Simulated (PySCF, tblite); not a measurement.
# CH₄Se: metal-cation adducts, part 2 of 4

tblite 0.8.0 and PySCF 2.14.0. Atoms count from 0. The steps go on from the part before.

### 9 Geometry optimisation at PBE0-D3(BJ)/def2-SVP

This step treats CH₄GaSe+, `C[SeH].[Ga+]`.

The job: settings as JSON, then the geometry in Å.

```
{"job": {"xc": "PBE0", "basis": "def2-SVP", "d3": "d3bj", "grid": 1, "kind": "geom"}, "charge": 1, "multiplicity": 1}
C     -0.412362     0.165422    -0.053957
Se     1.333574     0.417727    -0.922911
H     -0.727479    -0.865986    -0.190935
H     -1.119853     0.824038    -0.555077
H     -0.358052     0.409603     1.009239
H      2.009778    -0.641436    -0.191246
Ga     1.828813     2.708044     0.897740
```

Output:

```text
step   0  E = -4365.53167410  max force = 0.010278
step   1  E = -4365.53340489  max force = 0.003256
step   2  E = -4365.53371786  max force = 0.002497
step   3  E = -4365.53399218  max force = 0.000868
step   4  E = -4365.53400621  max force = 0.000416
optimisation converged
```

Wall time 29 s (1 thread of Intel Xeon Platinum 8259CL at 2.50GHz, shared host).

Relaxation path:

```tsv
step	energy from step 0 (eV)	largest force component (eV/Å)
0	0.0000	0.5285
1	-0.0471	0.1674
2	-0.0556	0.1284
3	-0.0631	0.0446
4	-0.0635	0.0214
```

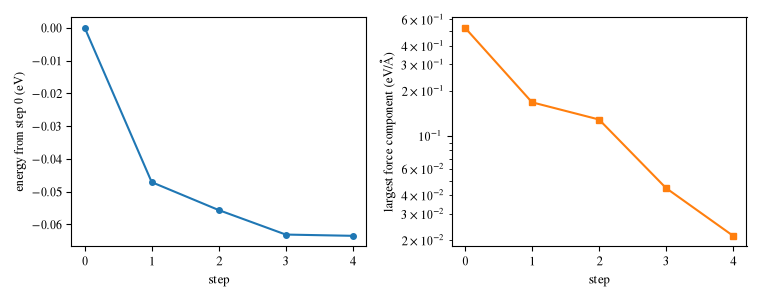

Energy and force, step by step.

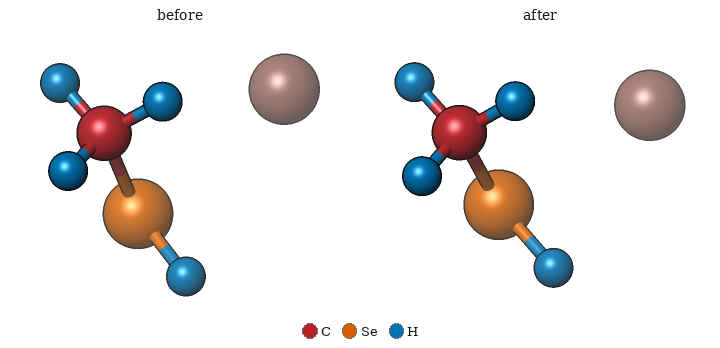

Before and after, at one scale.

Close pairs (by a distance rule), those that changed most:

```tsv
bond	before (Å)	after (Å)	change (Å)
Se1–Ga6	2.967	2.851	-0.117
Se1–H5	1.454	1.475	+0.021
C0–Se1	1.966	1.953	-0.013
C0–H2	1.087	1.097	+0.010
C0–H3	1.089	1.098	+0.009
C0–H4	1.092	1.096	+0.004
```

The next job starts from the end point, and lists it.

```tsv
at the end point	value
point group (found at 0.08 Å tolerance)	C1
rotational constants (GHz, main isotopes)	9.852, 1.428, 1.271
```

### 10 Harmonic vibrations (CH₄GaSe+): PBE0-D3(BJ)/def2-SVP

The job: settings as JSON, then the geometry in Å.

```
{"job": {"xc": "PBE0", "basis": "def2-SVP", "d3": "d3bj", "grid": 2, "kind": "hessian"}, "charge": 1, "multiplicity": 1}
C     -0.475248     0.127071    -0.055863
Se     1.264131     0.520868    -0.852723
H     -0.714315    -0.919958    -0.279436
H     -1.195259     0.782313    -0.562663
H     -0.484270     0.302897     1.026305
H      2.037577    -0.473590    -0.085345
Ga     2.121802     2.677716     0.802593
```

Output:

```text
coarse grid: 29816 points
cycle   1  E = -4365.5017326219  dE = -1.222e+00  |g| = 4.050e-01  |ddm| = 2.441e+00
cycle   2  E = -4365.5029031826  dE = -1.171e-03  |g| = 4.696e-01  |ddm| = 1.073e+00
cycle   3  E = -4365.5337938865  dE = -3.089e-02  |g| = 3.331e-02  |ddm| = 3.499e-01
cycle   4  E = -4365.5339735840  dE = -1.797e-04  |g| = 1.175e-02  |ddm| = 3.924e-02
cycle   5  E = -4365.5340018208  dE = -2.824e-05  |g| = 3.881e-03  |ddm| = 1.354e-02
cycle   6  E = -4365.5340060187  dE = -4.198e-06  |g| = 1.013e-03  |ddm| = 4.180e-03
final grid: 59064 points
cycle   7  E = -4365.5339988759  dE =  8.264e-08  |g| = 1.285e-03  |ddm| = 2.318e-03
cycle   8  E = -4365.5339986623  dE =  2.135e-07  |g| = 1.653e-03  |ddm| = 2.469e-03
cycle   9  E = -4365.5339991610  dE = -4.987e-07  |g| = 6.191e-05  |ddm| = 1.418e-03
cycle  10  E = -4365.5339991620  dE = -1.022e-09  |g| = 8.603e-06  |ddm| = 6.143e-05
cycle  11  E = -4365.5339991620  dE =  3.638e-12  |g| = 2.021e-06  |ddm| = 9.489e-06
converged SCF energy = -4365.5339991620

mode    cm-1
  1      72.8
  2     117.8
  3     142.6
  4     410.7
  5     589.5
  6     717.2
  7     923.4
  8    1006.6
  9    1310.6
 10    1433.4
 11    1443.8
 12    2433.3
 13    3090.3
 14    3223.1
 15    3227.2
ZPE 120.477  H(298)-E 137.810  G(298)-E 38.575 kJ/mol  S 332.84 J/(mol K)
```

Run time: 2.2 min. Hardware: 1 thread of Intel Xeon Platinum 8259CL at 2.50GHz, shared host; peak memory 1.4 GiB.

Zero-point energy 120.48 kJ/mol (xTB gave 111.79).

### 11 Single point (CH4GaSe+): M06-2X/def2-TZVP

Geometry: PBE0-D3(BJ)/def2-SVP.

Settings changed since step 10:

```diff
@@ -1,2 +1,2 @@
-{"job": {"xc": "PBE0", "basis": "def2-SVP", "d3": "d3bj", "grid": 2, "kind": "hessian"}, "charge": 1, "multiplicity": 1}
+{"job": {"kind": "sp", "xc": "M06-2X", "basis": "def2-TZVP", "grid": 3}, "charge": 1, "multiplicity": 1}
 C     -0.475248     0.127071    -0.055863
```

Output:

```text
coarse grid: 29816 points
cycle   1  E = -4366.6601012448  dE = -1.189e+00  |g| = 4.535e-01  |ddm| = 1.981e+00
cycle   2  E = -4366.6764299639  dE = -1.633e-02  |g| = 4.587e-01  |ddm| = 7.813e-01
cycle   3  E = -4366.6938130797  dE = -1.738e-02  |g| = 3.329e-02  |ddm| = 2.260e-01
cycle   4  E = -4366.6939999148  dE = -1.868e-04  |g| = 1.192e-02  |ddm| = 5.416e-02
cycle   5  E = -4366.6940258197  dE = -2.590e-05  |g| = 2.361e-03  |ddm| = 1.221e-02
cycle   6  E = -4366.6940273848  dE = -1.565e-06  |g| = 7.518e-04  |ddm| = 3.900e-03
final grid: 94680 points
cycle   7  E = -4366.6942796145  dE = -3.820e-06  |g| = 1.430e-03  |ddm| = 7.518e-03
cycle   8  E = -4366.6942797030  dE = -8.857e-08  |g| = 1.448e-03  |ddm| = 1.619e-03
cycle   9  E = -4366.6942799609  dE = -2.578e-07  |g| = 1.096e-04  |ddm| = 7.126e-04
cycle  10  E = -4366.6942799668  dE = -5.924e-09  |g| = 5.237e-05  |ddm| = 1.848e-04
converged SCF energy = -4366.6942799668
```

Wall time 14 s (1 thread of Intel Xeon Platinum 8259CL at 2.50GHz, shared host); peak memory 0.62 GiB.

### 12 Single point (Ga+): M06-2X/def2-TZVP

Geometry: atom.

The job: settings as JSON, then the geometry in Å.

```
{"job": {"kind": "sp", "xc": "M06-2X", "basis": "def2-TZVP", "grid": 3}, "charge": 1, "multiplicity": 1}
Ga     0.000000     0.000000     0.000000
```

Output:

```text
coarse grid: 7416 points
cycle   1  E = -1924.5638702744  dE = -3.522e-01  |g| = 3.942e-01  |ddm| = 6.750e-01
cycle   2  E = -1924.5717100345  dE = -7.840e-03  |g| = 4.402e-01  |ddm| = 7.433e-01
cycle   3  E = -1924.5849287560  dE = -1.322e-02  |g| = 1.494e-02  |ddm| = 1.596e-01
cycle   4  E = -1924.5849500518  dE = -2.130e-05  |g| = 3.086e-04  |ddm| = 1.187e-02
cycle   5  E = -1924.5849500771  dE = -2.533e-08  |g| = 3.209e-05  |ddm| = 3.397e-04
final grid: 20904 points
cycle   6  E = -1924.5858455723  dE = -6.459e-08  |g| = 1.152e-03  |ddm| = 9.250e-04
cycle   7  E = -1924.5858455569  dE =  1.538e-08  |g| = 1.258e-03  |ddm| = 8.783e-04
cycle   8  E = -1924.5858456631  dE = -1.062e-07  |g| = 6.669e-06  |ddm| = 4.507e-04
cycle   9  E = -1924.5858456631  dE = -1.819e-12  |g| = 1.831e-07  |ddm| = 2.039e-06
converged SCF energy = -1924.5858456631
```

Wall time 0.66 s (1 thread of Intel Xeon Platinum 8259CL at 2.50GHz, shared host).

### 13 Optimising the geometry with GFN2-xTB

This step treats CH₄LiSe+, `C[SeH].[Li+]`.

The job: settings as JSON, then the geometry in Å.

```
{"job": {"kind": "relax", "xc": "GFN2-xTB", "basis": "xTB"}, "charge": 1, "multiplicity": 1}
C     -0.524200    -0.015500    -0.020300
Se     1.197000     0.857200    -0.076500
H     -0.645900    -0.700100    -0.861600
H     -1.281100     0.813800    -0.118900
H     -0.702000    -0.544600     0.943200
H      1.964300    -0.403000     0.048400
Li     2.579600     3.063100     0.082000
```

Output:

```text
step      E/eV     max force
  0    -196.12678    1.528
  1    -196.17555    0.477
  2    -196.18827    0.321
  3    -196.19172    0.314
  4    -196.20092    0.316
  5    -196.21005    0.463
  6    -196.22239    0.452
  7    -196.22846    0.308
  8    -196.23230    0.159
  9    -196.23380    0.156
 10    -196.23634    0.210
 11    -196.23956    0.257
 12    -196.24373    0.271
 13    -196.24838    0.241
 14    -196.25461    0.292
 15    -196.26403    0.383
 16    -196.27411    0.488
 17    -196.28982    0.467
 18    -196.30241    0.372
 19    -196.30897    0.280
 20    -196.31201    0.187
 21    -196.31516    0.220
 22    -196.31760    0.131
 23    -196.31855    0.074
 24    -196.31892    0.081
 25    -196.31972    0.069
 26    -196.32036    0.060
 27    -196.32082    0.062
 28    -196.32115    0.064
 29    -196.32172    0.074
 30    -196.32284    0.115
 31    -196.32487    0.143
 32    -196.32745    0.140
 33    -196.32941    0.103
 34    -196.33044    0.077
 35    -196.33123    0.077
 36    -196.33220    0.079
 37    -196.33289    0.071
 38    -196.33321    0.040
 39    -196.33336    0.041
 40    -196.33352    0.041
 41    -196.33379    0.053
 42    -196.33415    0.071
 43    -196.33451    0.068
 44    -196.33482    0.055
 45    -196.33515    0.068
 46    -196.33553    0.067
 47    -196.33589    0.047
 48    -196.33614    0.044
 49    -196.33631    0.047
 50    -196.33653    0.049
 51    -196.33695    0.058
 52    -196.33780    0.078
 53    -196.33905    0.055
 54    -196.34008    0.122
 55    -196.34042    0.052
 56    -196.34087    0.060
 57    -196.34114    0.037
 58    -196.34127    0.015
 59    -196.34131    0.012
 60    -196.34133    0.009
```

Along the way: (not every step is listed)

```tsv
step	energy from step 0 (eV)	largest force (eV/Å)
0	0.0000	1.5284
1	-0.0488	0.4773
2	-0.0615	0.3209
3	-0.0649	0.3138
4	-0.0741	0.3157
5	-0.0833	0.4633
6	-0.0956	0.4516
7	-0.1017	0.3081
8	-0.1055	0.1590
12	-0.1170	0.2708
16	-0.1473	0.4885
20	-0.1852	0.1870
24	-0.1921	0.0806
28	-0.1944	0.0640
32	-0.2007	0.1398
36	-0.2054	0.0786
40	-0.2067	0.0413
44	-0.2080	0.0548
48	-0.2094	0.0445
52	-0.2110	0.0782
55	-0.2136	0.0521
56	-0.2141	0.0596
57	-0.2144	0.0367
58	-0.2145	0.0147
59	-0.2145	0.0121
60	-0.2146	0.0088
```

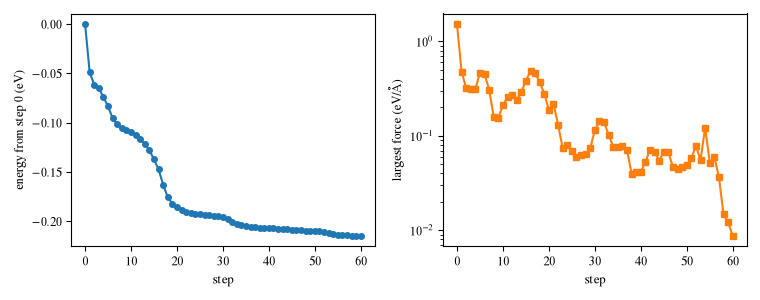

Energy and force, step by step.

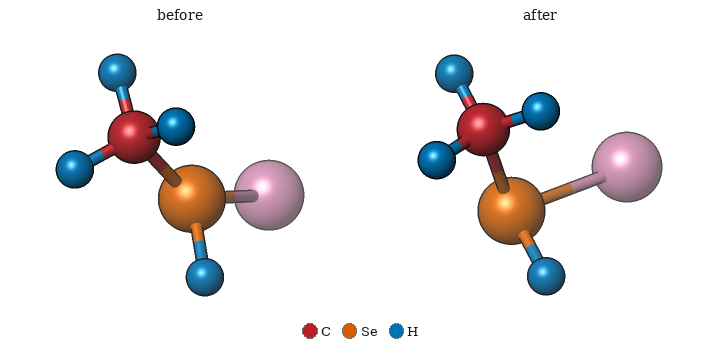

Before and after, at one scale.

Close pairs (by a distance rule), those that changed most:

```tsv
bond	before (Å)	after (Å)	change (Å)
Se1–Li6	2.608	2.496	-0.112
C0–H3	1.127	1.090	-0.038
Se1–H5	1.481	1.448	-0.033
C0–Se1	1.931	1.958	+0.027
C0–H4	1.114	1.088	-0.026
C0–H2	1.091	1.090	-0.002
```

The next job starts from the end point, and lists it.

### 14 Vibrational analysis with GFN2-xTB

The job: settings as JSON, then the geometry in Å.

```
{"job": {"kind": "ir", "xc": "GFN2-xTB", "basis": "xTB"}, "charge": 1, "multiplicity": 1}
C     -0.479247     0.085468    -0.033220
Se     1.286421     0.721056    -0.590675
H     -0.673632    -0.852949    -0.552152
H     -1.204293     0.834041    -0.351249
H     -0.514749    -0.051424     1.045283
H      2.017750    -0.422071    -0.085043
Li     2.155347     2.756729     0.563452
```

Output:

```text
mode    cm-1     km/mol
  1      90.2     58.62
  2     125.8     14.35
  3     281.5    100.91
  4     315.2     21.62
  5     556.1      8.79
  6     673.8      5.72
  7     889.0      8.75
  8     925.5     41.51
  9    1284.2      2.03
 10    1390.3     11.60
 11    1399.6     18.70
 12    2024.5    286.03
 13    2988.1      4.01
 14    3001.4      0.25
 15    3012.2      0.14
ZPE 113.391  H(298)-E 130.469  G(298)-E 38.314 kJ/mol  S 309.09 J/(mol K)
```

The strongest bands and the atoms that carry them (share of the mass-weighted mode):

```tsv
cm⁻¹	km/mol	atoms
90	58.6	Li6 51 %, C0 24 %, Se1 14 %
126	14.3	H2 31 %, H3 27 %, H4 25 %, Li6 10 %
282	100.9	Li6 68 %, H5 22 %
315	21.6	H5 67 %, Li6 27 %
926	41.5	H3 39 %, H2 16 %, H5 16 %, C0 15 %
1390	11.6	H4 52 %, H3 24 %, H2 19 %
1400	18.7	H2 45 %, H3 39 %, H4 11 %
2024	286.0	H5 99 %
```

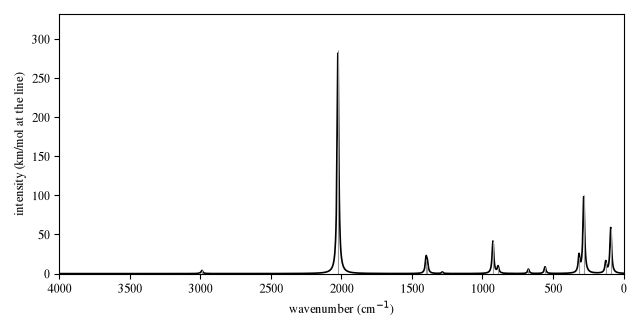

The infrared spectrum from these modes, unscaled. Lines are broadened to a width of 14 cm⁻¹ (Lorentzian).

### 15 Relaxing the molecule at PBE0-D3(BJ)/def2-SVP

This step treats CH4LiSe+, `C[SeH].[Li+]`.

Settings changed since step 14:

```diff
@@ -1,2 +1,2 @@
-{"job": {"kind": "ir", "xc": "GFN2-xTB", "basis": "xTB"}, "charge": 1, "multiplicity": 1}
+{"job": {"xc": "PBE0", "basis": "def2-SVP", "d3": "d3bj", "grid": 1, "kind": "geom"}, "charge": 1, "multiplicity": 1}
 C     -0.479247     0.085468    -0.033220
```

Output:

```text
step   0  E = -2448.70637256  max force = 0.009471
step   1  E = -2448.70814258  max force = 0.004005
step   2  E = -2448.70828425  max force = 0.003163
step   3  E = -2448.70854530  max force = 0.000568
step   4  E = -2448.70858667  max force = 0.001206
step   5  E = -2448.70867372  max force = 0.001782
step   6  E = -2448.70860511  max force = 0.000292
step   7  E = -2448.70859378  max force = 0.000168
step   8  E = -2448.70860469  max force = 0.000136
step   9  E = -2448.70860618  max force = 0.000180
optimisation converged
```

It took 31 s on 1 thread of Intel Xeon Platinum 8259CL at 2.50GHz, shared host.

Along the way: (the energy doesn't fall at every step)

```tsv
step	energy from step 0 (eV)	largest force component (eV/Å)
0	0.0000	0.4870
1	-0.0482	0.2059
2	-0.0520	0.1626
3	-0.0591	0.0292
4	-0.0602	0.0620
5	-0.0626	0.0916
6	-0.0608	0.0150
7	-0.0604	0.0086
8	-0.0607	0.0070
9	-0.0608	0.0093
```

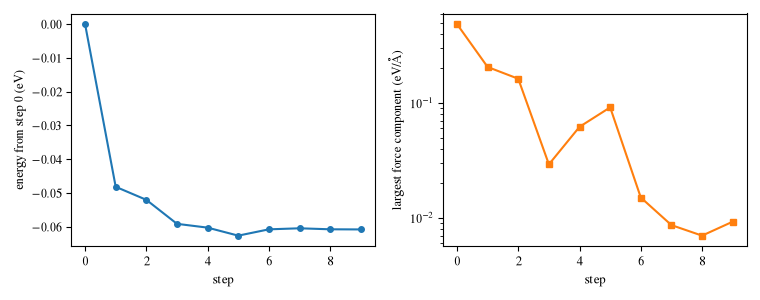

Energy and force, step by step.

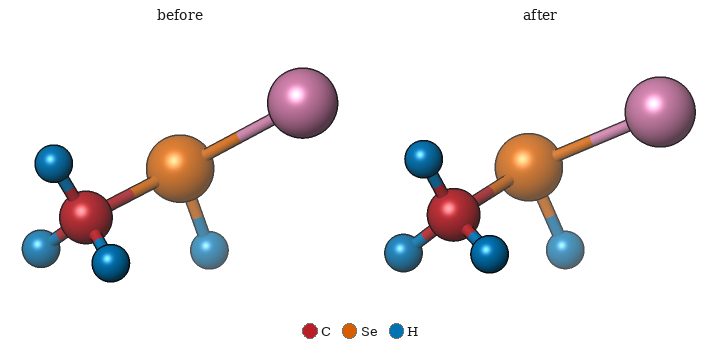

Before and after, at one scale.

Distances of close pairs at the start and the end, largest changes first:

```tsv
bond	before (Å)	after (Å)	change (Å)
Se1–H5	1.448	1.473	+0.025
Se1–Li6	2.496	2.514	+0.017
C0–H3	1.090	1.098	+0.008
C0–H4	1.088	1.095	+0.008
C0–H2	1.090	1.097	+0.007
C0–Se1	1.958	1.953	-0.004
```

The final coordinates are the input of the step that follows.

```tsv
at the end point	value
point group (found at 0.08 Å tolerance)	C1
rotational constants (GHz, main isotopes)	14.487, 7.082, 5.110
```

### 16 Harmonic vibrations (CH4LiSe+): PBE0-D3(BJ)/def2-SVP

The job: settings as JSON, then the geometry in Å.

```
{"job": {"xc": "PBE0", "basis": "def2-SVP", "d3": "d3bj", "grid": 2, "kind": "hessian"}, "charge": 1, "multiplicity": 1}
C     -0.477708     0.183403     0.058106
Se     1.213202     0.564119    -0.842357
H     -0.834263    -0.788482    -0.303525
H     -1.176653     0.968005    -0.259012
H     -0.367593     0.179281     1.147908
H      1.994595    -0.519815    -0.221993
Li     2.236064     2.484808     0.415698
```

Output:

```text
coarse grid: 27488 points
cycle   1  E = -2448.7000398067  dE = -6.992e-01  |g| = 1.826e-01  |ddm| = 2.421e+00
cycle   2  E = -2448.7036582298  dE = -3.618e-03  |g| = 1.450e-01  |ddm| = 3.668e-01
cycle   3  E = -2448.7082285752  dE = -4.570e-03  |g| = 3.625e-02  |ddm| = 1.540e-01
cycle   4  E = -2448.7085866626  dE = -3.581e-04  |g| = 7.907e-03  |ddm| = 4.049e-02
cycle   5  E = -2448.7086054812  dE = -1.882e-05  |g| = 1.467e-03  |ddm| = 9.415e-03
cycle   6  E = -2448.7086061515  dE = -6.702e-07  |g| = 3.254e-04  |ddm| = 1.895e-03
final grid: 56624 points
cycle   7  E = -2448.7085787083  dE = -2.311e-08  |g| = 3.313e-04  |ddm| = 9.148e-04
cycle   8  E = -2448.7085787079  dE =  4.602e-10  |g| = 3.445e-04  |ddm| = 7.276e-04
cycle   9  E = -2448.7085787375  dE = -2.966e-08  |g| = 2.422e-05  |ddm| = 3.627e-04
cycle  10  E = -2448.7085787377  dE = -1.710e-10  |g| = 4.768e-06  |ddm| = 2.468e-05
cycle  11  E = -2448.7085787377  dE = -2.728e-12  |g| = 1.325e-06  |ddm| = 5.890e-06
converged SCF energy = -2448.7085787377

mode    cm-1
  1     129.8
  2     137.2
  3     348.4
  4     428.6
  5     594.4
  6     723.2
  7     930.9
  8    1008.5
  9    1311.7
 10    1435.5
 11    1448.7
 12    2444.5
 13    3094.7
 14    3223.0
 15    3236.7
ZPE 122.592  H(298)-E 138.715  G(298)-E 48.341 kJ/mol  S 303.11 J/(mol K)
```

It took 69 s on 1 thread of Intel Xeon Platinum 8259CL at 2.50GHz, shared host; peak memory 1.1 GiB.

Zero-point energy 122.59 kJ/mol (xTB gave 113.39).

### 17 Single point (CH₄LiSe+): M06-2X/def2-TZVP

Geometry: PBE0-D3(BJ)/def2-SVP.

Settings changed since step 16:

```diff
@@ -1,2 +1,2 @@
-{"job": {"xc": "PBE0", "basis": "def2-SVP", "d3": "d3bj", "grid": 2, "kind": "hessian"}, "charge": 1, "multiplicity": 1}
+{"job": {"kind": "sp", "xc": "M06-2X", "basis": "def2-TZVP", "grid": 3}, "charge": 1, "multiplicity": 1}
 C     -0.477708     0.183403     0.058106
```

Output:

```text
coarse grid: 27488 points
cycle   1  E = -2449.3865873899  dE = -6.500e-01  |g| = 2.369e-01  |ddm| = 1.846e+00
cycle   2  E = -2449.3974590410  dE = -1.087e-02  |g| = 1.373e-01  |ddm| = 2.783e-01
cycle   3  E = -2449.3996844580  dE = -2.225e-03  |g| = 1.880e-02  |ddm| = 8.471e-02
cycle   4  E = -2449.3997441784  dE = -5.972e-05  |g| = 6.183e-03  |ddm| = 1.983e-02
cycle   5  E = -2449.3997532363  dE = -9.058e-06  |g| = 2.149e-03  |ddm| = 5.997e-03
final grid: 87496 points
cycle   6  E = -2449.3992691268  dE = -5.132e-06  |g| = 2.291e-03  |ddm| = 1.151e-02
cycle   7  E = -2449.3992691124  dE =  1.432e-08  |g| = 2.402e-03  |ddm| = 2.923e-03
cycle   8  E = -2449.3992703753  dE = -1.263e-06  |g| = 1.183e-04  |ddm| = 1.422e-03
cycle   9  E = -2449.3992703810  dE = -5.660e-09  |g| = 6.221e-05  |ddm| = 1.819e-04
converged SCF energy = -2449.3992703810
```

Wall time 7.9 s (1 thread of Intel Xeon Platinum 8259CL at 2.50GHz, shared host); peak memory 0.55 GiB.

[end of part 2 of 4]
